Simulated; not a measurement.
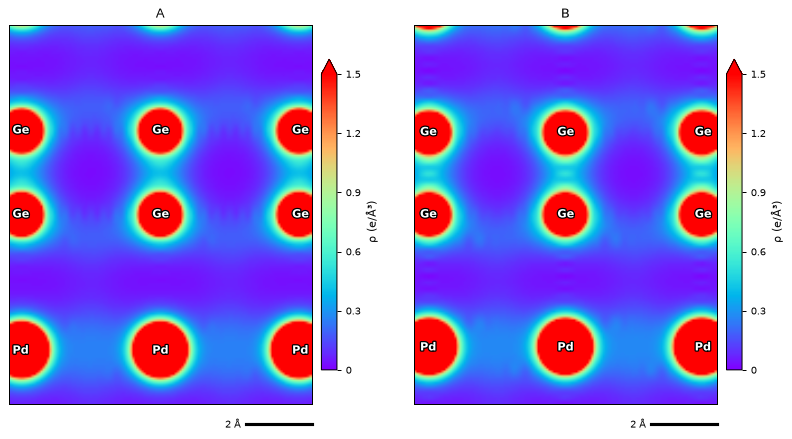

Ge$_{6}$Pd. The valence pseudo-density of two cells that differ in size, on the (010) plane of each (indices in the axes of the calculation cell), at one length scale and on one colour scale; one has 23.0 and the other 24.4 Å³ an atom.

Level of theory: DFT PBE, scalar-relativistic, plane waves, PAW.

**Which panel shows the smaller cell, and what does the compression change?**

Panel B is the smaller cell, by 6 % in volume. From the larger cell to the smaller, the shortest Ge–Ge contact goes from 2.56 to 2.51 Å, and the density at its midpoint from 0.41 to 0.52 e/Å³; the pressure goes from −3.2 to 0.0 GPa.

Of two timed runs behind this (inputs of 7 atoms), the shorter needed 33 s of wall time and the longer 80 s, on 1 to 3 threads of Intel Xeon 6975P-C (Granite Rapids). The hosts were shared, and the program was a development build.
